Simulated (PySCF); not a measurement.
**C₅F₂NO (SMILES N#C/C(F)=C1/O[C]=C1F) (doublet): density, localisation and related maps**

Input file:

```
{"job": {"kind": "epr", "basis": "pcH-1"}, "charge": 0, "multiplicity": 2}
N      2.506617    -1.404559    -0.188964
C      1.795510    -0.515228    -0.070921
C      0.919913     0.588270     0.063383
F      1.476281     1.799940     0.113467
C     -0.408707     0.424768     0.198160
O     -1.413398     1.376587     0.265470
C     -2.239305     0.349020    -0.185650
C     -1.375296    -0.669464     0.036259
F     -1.248054    -1.943340    -0.256383
```

Launched as:

```sh
OMP_NUM_THREADS=1 python probes_run.py task.json out
```

Geometry: GFN2-xTB.

All numbers below come from UKS B3LYP, pcH-1 on C F N O, non-relativistic, mean-field spin-orbit, GIAO (PySCF 2.14.0, density-fitted response routines).

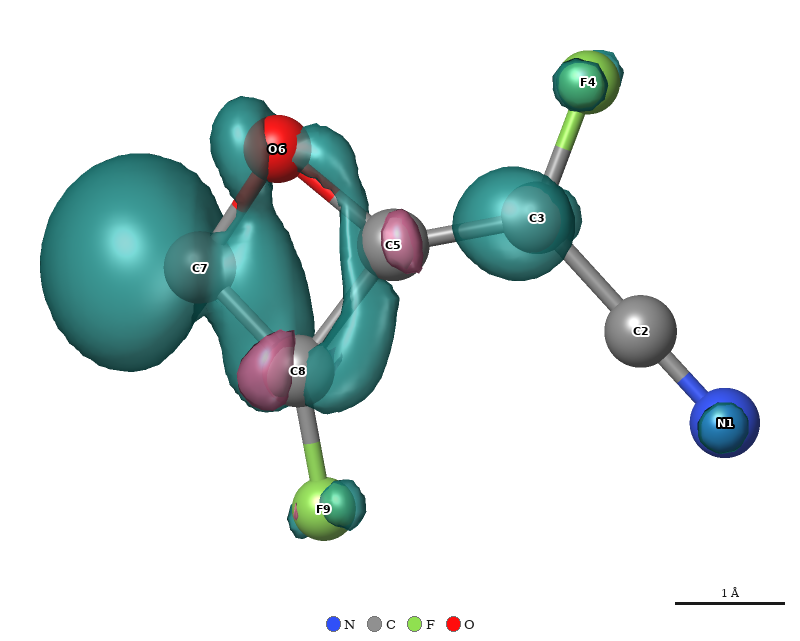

Figure 1. Isosurfaces of the spin density (α minus β) at +0.03 (teal) and −0.03 e/Å³ (pink), seen at a tilt.

Where is the unpaired spin?

Answer. The unpaired spin (1 electron) lies mostly on C7 (about 0.7) and C8 (about 0.1), in electrons by Hirshfeld's partition.

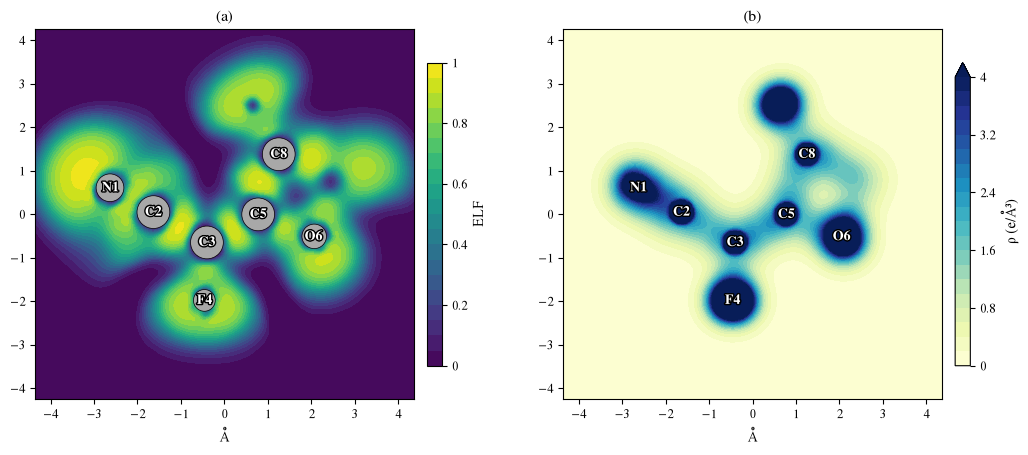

Figure 2. (a) electron localisation function; (b) total electron density on the plane of atoms C2, C3 and F4. Grey discs cover the atomic cores in the ELF map.

What does the map show?

Answer. The section cuts through N, C, F and O sites.
C–N (1.14 Å): ρ at the midpoint is about 3.6 e/Å³; the ELF peaks at about 0.85 between the atoms; a short, multiple covalent bond.
C–F (1.33 Å): ρ is about 2.3 e/Å³ halfway; the ELF peaks at about 0.85 between the atoms, as expected for a polar covalent bond.
C–C (1.35 Å): ρ at the midpoint is about 2.3 e/Å³; the ELF peaks at about 0.95 between the atoms, as expected for a covalent bond.
C–O (1.39 Å): ρ at the midpoint is about 2.2 e/Å³, with its minimum of 1.9 e/Å³ about 0.5 Å from C; the ELF peaks at about 0.90 between the atoms; a shared but strongly polarised pair.
C–C (1.42 Å): the density is about 2 e/Å³ at the midpoint; the ELF peaks at about 0.95 between the atoms, as expected for localised, covalent bonding.
The ELF also peaks beside F4, O6, N1, C7 and F9, away from the bonds: non-bonding electrons, paired or unpaired.

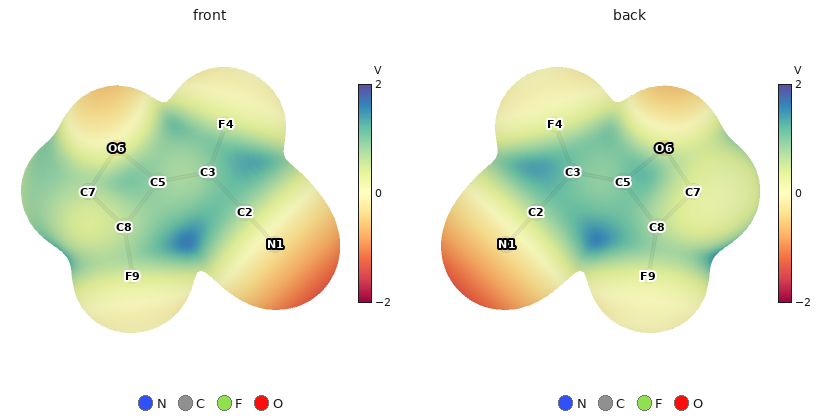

Figure 3. The molecular electrostatic potential painted on the density surface at 0.002 e/bohr³, seen from the front and from behind; the colour scale runs from red (negative) to blue (positive).

Describe the electrostatic potential map.

Answer. The most negative region (about −1.3 V) lies over N1, the most positive (about +1.5 V) over C2, C5 and C8. N1 is a likely acceptor of a hydrogen bond.

Timing: the PySCF run behind this (9 atoms in its input) took 50 s of wall time on one thread of Arm Neoverse V1, with a peak memory of 0.78 GiB. The host was shared with other jobs, which can slow a run.
